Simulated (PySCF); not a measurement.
**C$_{3}$HN···CH$_{2}$S: density, localisation and related maps**

```xyz
9

C    -1.2548    0.2756    0.1547
C    -0.0719    0.0560    0.1139
C     1.2633   -0.2095    0.0323
N     2.3843   -0.4433   -0.0594
H    -2.2861    0.4665    0.1897
C     0.3761   -1.2399   -3.3786
S    -1.2100   -1.0976   -3.1759
H     0.8253   -1.1895   -4.3619
H     1.0453   -1.3889   -2.5410
```

Geometry: GFN2-xTB.

The calculation used PBE0-D3(BJ)/def2-TZVP, SCF density, gas phase in PySCF 2.14.0.

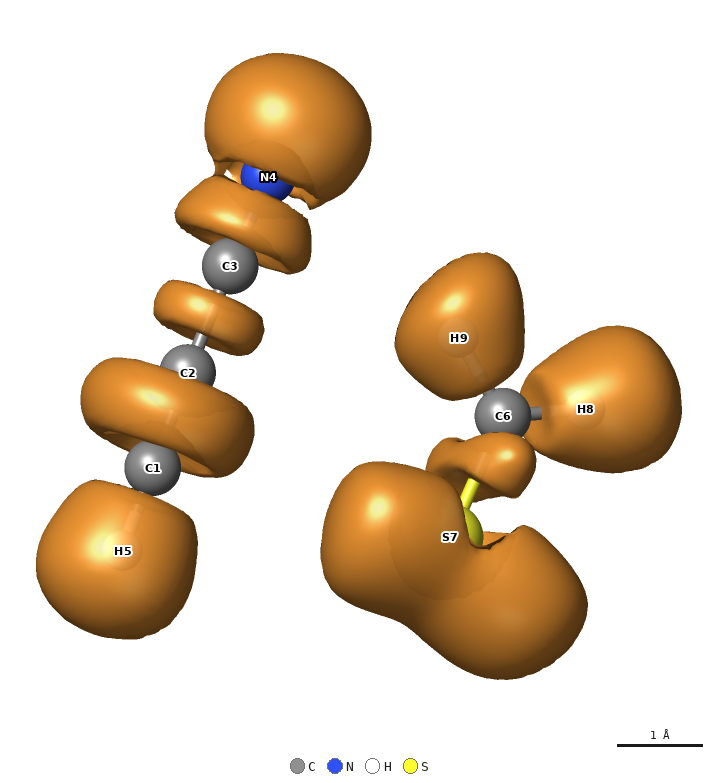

Figure 1. Isosurface of the ELF at 0.75 (orange), seen across its widest extent. Core shells and regions of very low density are left out.

### Describe the localisation domains.

At this value the surface marks out two regions between bonded C–C atoms (shared pairs), one region between bonded C–S atoms (shared pairs), three regions around hydrogen nuclei, one region on N in which the atom's valence shell and bonds are merged and one ring or bowl of non-bonding electrons around S. Profiles from the grid: C3···H9 (2.84 Å): the ELF dips to about 0 between them (a non-bonded, intermolecular contact). C–N (1.15 Å): the ELF peaks at about 0.85 between the atoms: a short, multiple covalent bond.

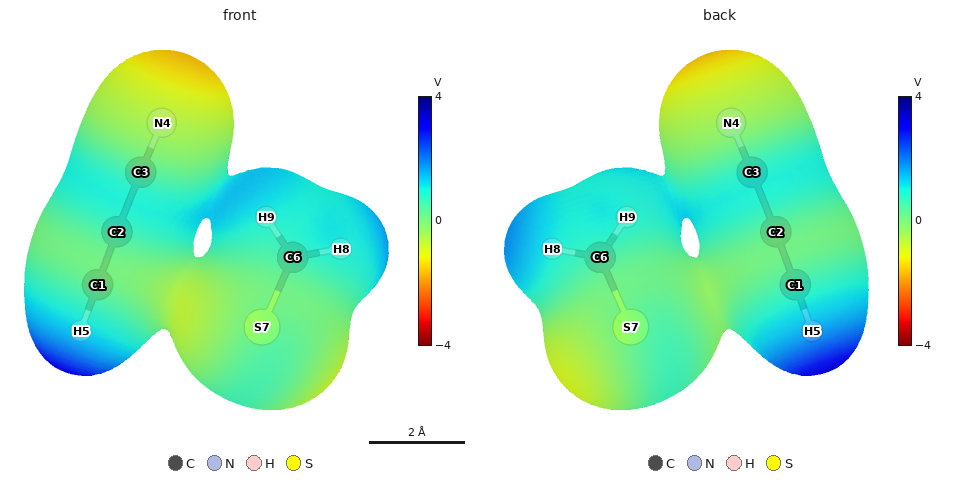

Figure 2. The electrostatic potential painted on the density surface at 0.004 e/bohr³, seen from the front and from behind; red is negative and blue positive.

### Describe the electrostatic potential map.

The most negative region (about −1.6 V) lies over N4, the most positive (about +3.2 V) over H5. N4 is a likely acceptor of a hydrogen bond.

### How polar is the complex by this calculation?

Its dipole moment is 2.22 D.

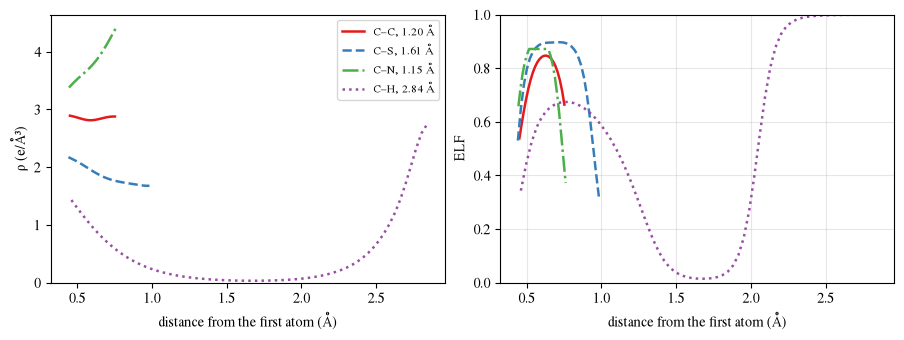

Figure 3. Total electron density and electron localisation function along straight lines between neighbouring atoms. The curves leave out the atomic cores.

### Compare the contacts.

C–C (1.20 Å): ρ at the midpoint is about 2.8 e/Å³; the ELF peaks at about 0.85 between the atoms; a short, multiple covalent bond.
C–S (1.61 Å): ρ is about 1.7 e/Å³ halfway; the ELF peaks at about 0.90 between the atoms: a covalent bond.
C–N (1.15 Å): ρ at the midpoint is about 3.7 e/Å³; the ELF peaks at about 0.85 between the atoms; a short, multiple covalent bond.
C3···H9 (2.84 Å): the density falls to about 0.03 e/Å³ on the way; the ELF dips to about 0 between them: a weak contact between the two molecules.

Timing: the PySCF run behind this (9 atoms in its input) took 2.3 min of wall time on one thread of Intel Xeon at 2.5 GHz, with a peak memory of 0.61 GiB. The host was shared with other jobs.
